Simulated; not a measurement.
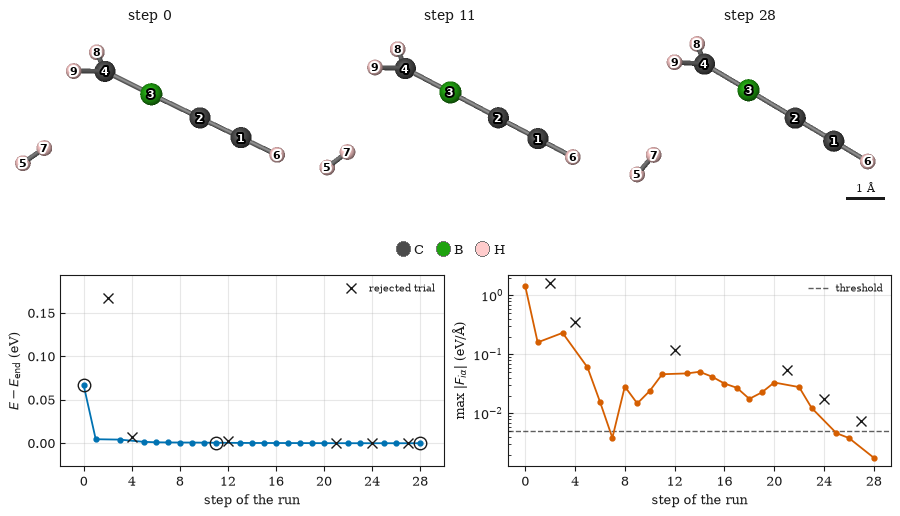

Frames of a relaxation of C$_{3}$H$_{5}$B, marked on the history of the run. The picture is a ball-and-stick view, seen at a tilt.



These are results of RKS PBE0-D4/def2-TZVP, not measurements. Settings: force threshold 0.005 eV/Å; at most 200 steps.

What happens along the run?

Answer. H5 moves most after the best rigid fit: 0.49 Å. Largest moves by element: H 0.49 Å, C 0.24 Å, B 0.13 Å. Near-neighbour distances that change, for instance: C1–C2 1.235 → 1.209 Å, H5–H7 0.770 → 0.748 Å, B3–C4 1.400 → 1.381 Å, C4–H8 1.103 → 1.086 Å. After 22 accepted moves (28 points after the start) the energy has fallen by 0.067 eV. The largest force component goes from 1.4 to 0.0018 eV/Å. The line search rejected the trial steps at points 2, 4, 12, 21, 24, 27 of the run, counted from 0. The forces were under the threshold at step 7 (counted from 0), but the run went on from there. From step 0 to 11: H5 moves most (0.16 Å), energy −0.066 eV. From step 11 to 28: H5 moves most (0.32 Å), energy −0.001 eV.

```tsv
step	E − E(0), eV	largest force component, eV/Å	note
0	0.0000	1.4433	
1	-0.0620	0.1603	
2	0.1008	1.5979	rejected
3	-0.0624	0.2321	
4	-0.0592	0.3576	rejected
5	-0.0649	0.0604	
6	-0.0655	0.0159	
7	-0.0656	0.0039	
8	-0.0657	0.0286	
9	-0.0658	0.0148	
10	-0.0659	0.0241	
11	-0.0660	0.0462	
12	-0.0645	0.1176	rejected
13	-0.0662	0.0477	
14	-0.0663	0.0508	
15	-0.0663	0.0421	
16	-0.0663	0.0322	
17	-0.0663	0.0272	
18	-0.0664	0.0177	
19	-0.0664	0.0227	
20	-0.0665	0.0334	
21	-0.0661	0.0548	rejected
22	-0.0665	0.0280	
23	-0.0665	0.0124	
24	-0.0665	0.0179	rejected
25	-0.0666	0.0046	
26	-0.0666	0.0038	
27	-0.0666	0.0073	rejected
28	-0.0666	0.0018
```

Limits of the set-up: the start holds two separate molecules, 2.9 Å apart at their closest, whose relative position is a soft coordinate.

The PBE0-D4/def2-TZVP run behind this (9 atoms in its input) took 54 s on 2 threads of Arm Neoverse V2. The command was `dft run in.yaml --threads 2 --pin off --events-out ev --progress --plain --max-ram 4352MiB`. The host was shared with other jobs. The program was a development build.
